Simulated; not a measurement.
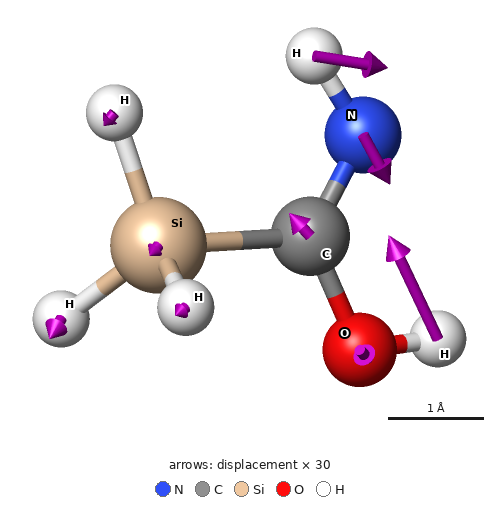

A relaxation of CH₅NOSi. The starting structure is drawn; purple arrows show the displacements, magnified 30 times. The two geometries are superimposed by the best rigid fit.

Style: ball-and-stick. Shown at a tilt.

It is one of the separated products of a reaction.

The calculation used RKS PBE0-D4/def2-TZVP. Settings: force threshold 0.005 eV/Å; at most 200 steps.

Atoms of which element are displaced furthest, and by how much?

Hydrogen: up to 0.042 Å, against 0.021 Å for nitrogen.

What happened in the run?

Over 6 geometry steps the energy falls by 0.028 eV. Largest force component: 1.1 eV/Å at the start, 0.0014 eV/Å at the end. The largest move after the best rigid fit is that of an H atom, 0.042 Å. Largest moves by element: H 0.042 Å, N 0.021 Å, C 0.011 Å, O 0.010 Å, Si 0.005 Å. Some distances before and after: H–O 0.994 → 0.970 Å, C–O 1.329 → 1.347 Å, C–N 1.276 → 1.265 Å. Among the angles between lasting bonds that change: C–O–H 108.9° → 106.7°.

The PBE0-D4/def2-TZVP relaxation behind this (9 atoms in its input) took 4.9 s of wall time on 8 threads of Intel Xeon 6975P-C. Launch command: `dft run in.yaml --threads 8 --pin off --events-out ev --progress --plain --max-ram 19148MiB`. The host was shared, and the program was a development build.
